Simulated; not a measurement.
CH₅B

The calculation's input:

```
crystal:
  periodic: [false, false, false]
  atoms:
    - { symbol: B, position_ang: [0.0, 0.0, 0.0] }
    - { symbol: C, position_ang: [1.0599, 0.0, 1.4549] }
    - { symbol: H, position_ang: [0.0603, -0.3092, 1.8254] }
    - { symbol: H, position_ang: [1.8275, -0.7111, 1.8254] }
    - { symbol: H, position_ang: [1.2919, 1.0203, 1.8254] }
    - { symbol: H, position_ang: [1.3894, 0.0, -0.0408] }
    - { symbol: H, position_ang: [-1.0305, 0.0, -0.595] }
basis:
  gaussian: { orbitals: def2-SVP }
hamiltonian:
  xc: b3lyp
relax:
  f_tol: 0.15
  max_steps: 25
  restrain:
    - { distance: [1, 5], at: 2.31, k: 30.0 }
    - { distance: [0, 1], at: 1.6, k: 30.0 }
    - { distance: [0, 5], at: 1.19, k: 30.0 }
output:
  orbitals: {}
```

Launched as:

```sh
dft run input.yaml --threads 1 --pin off --max-ram 2048MiB --backend cpu --events-out ev --progress --plain --runs-dir out
```

The fields are those of the run's last geometry, not of the input's.

Not at a stationary point (largest force 0.8 eV/Å).

Method: RKS B3LYP/def2-SVP.

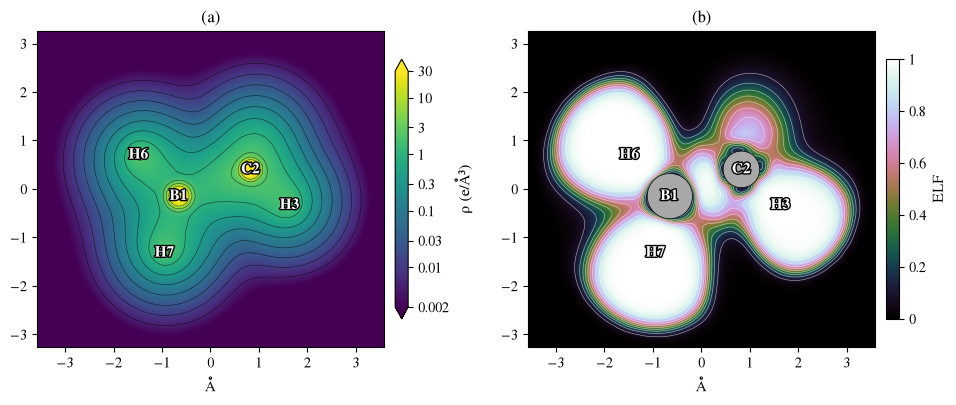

Figure 1. (a) electron density; (b) electron localisation function on the plane of atoms C2, B1 and H6. Grey discs cover the atomic cores in the ELF map.

Question: Read the bonding off the picture.

Answer:
- Atoms in the plane: B, C and H.
- C–B (1.57 Å): the density is about 1.4 e/Å³ at the midpoint; the ELF peaks at about 1 between the atoms (a covalent bond).
- C–H (1.10 Å): ρ is about 1.9 e/Å³ halfway; the ELF climbs to about 1 towards the hydrogen, as it does in any bond to H; a covalent bond by its length.
- B–H (1.19 Å): ρ at the midpoint is about 1.2 e/Å³; the ELF climbs to about 1 towards the hydrogen: a covalent bond by its length.

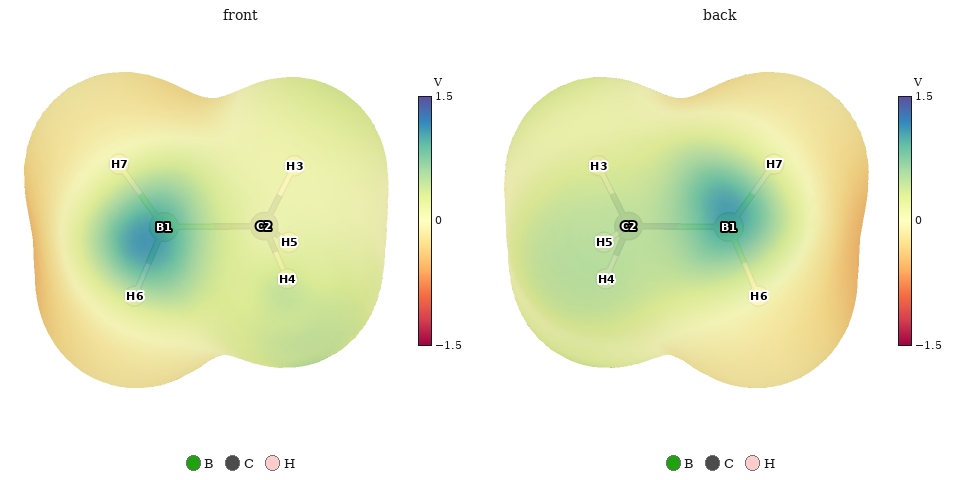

Figure 2. The electrostatic potential painted on the density surface at 0.001 e/bohr³, seen from the front and from behind; red is negative and blue positive.

Question: Which sites attract a positive test charge, and which a negative one?

Answer: A positive charge is drawn to the negative regions and a negative charge to the positive ones. The most negative region (about −0.5 V) lies over H6, the most positive (about +1.1 V) over B1.

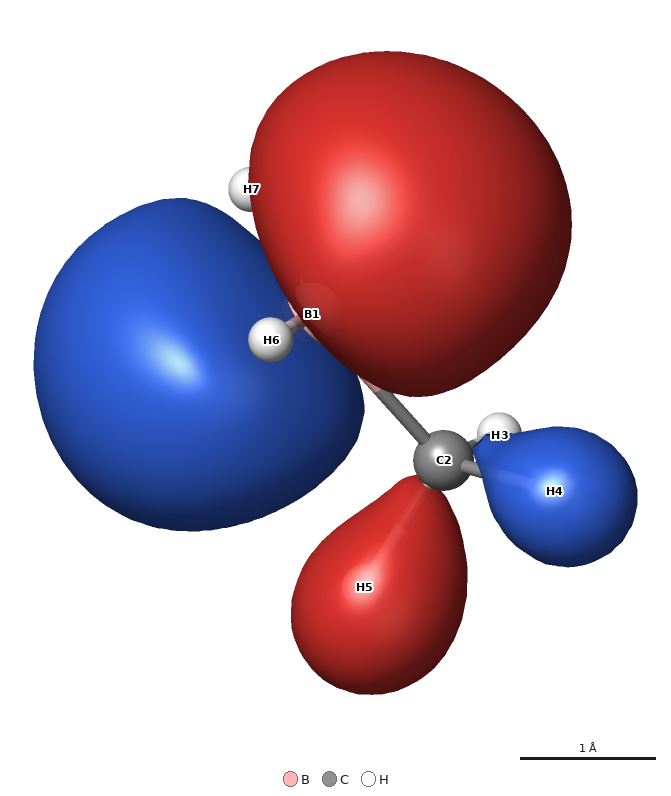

Figure 3. The LUMO at ±0.1 Å⁻³ᐟ² (blue and red are the two phases), seen at an oblique angle.

Question: What is the character of this orbital?

Answer: By Hirshfeld shares it lies mainly on B1 (about 65 %), C2 (about 10 %), H7 (about 10 %) and H6 (about 5 %). Its energy is −1.41 eV.

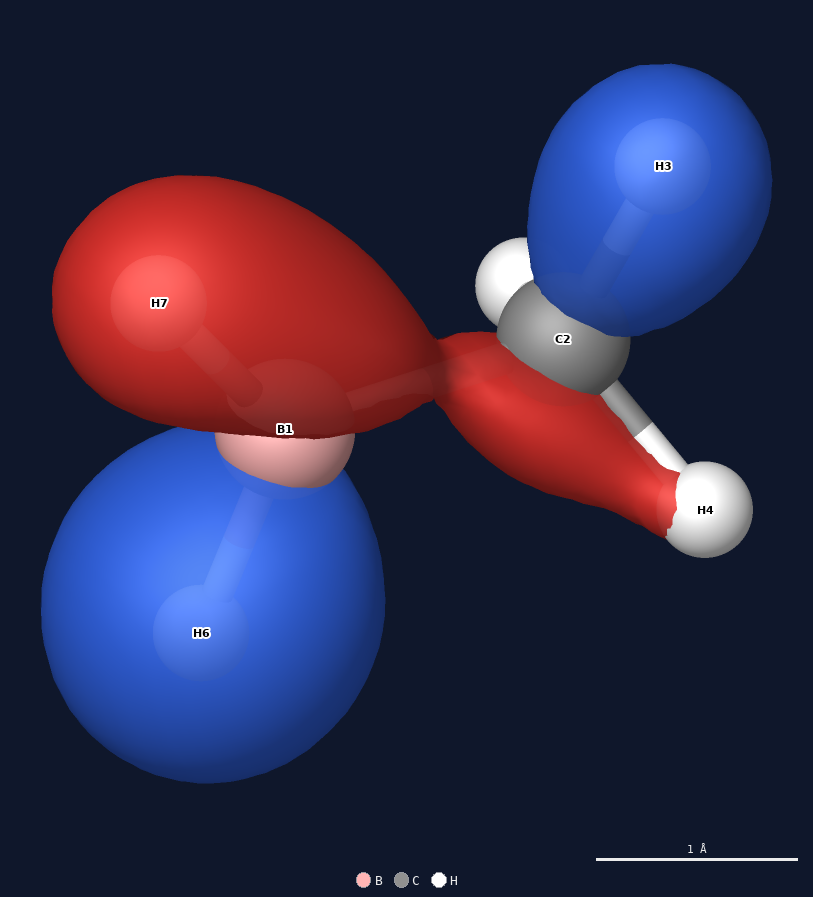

Figure 4. One frontier orbital at ±0.2 Å⁻³ᐟ² (red and blue are the two phases), seen at a tilt.

Question: Which orbital is it: HOMO or LUMO?

Answer: The HOMO, at −8.81 eV. By Hirshfeld shares it lies mainly on B1 (about 35 %), H6 (about 30 %), C2 (about 15 %), H7 (about 15 %) and H3 (about 10 %).

Run time: the B3LYP/def2-SVP relaxation behind this (7 atoms in its input) took 9.3 s of wall time on one thread of Arm Neoverse V1, with a peak memory of 0.1 GiB. The host was shared with other jobs. The program was a development build.
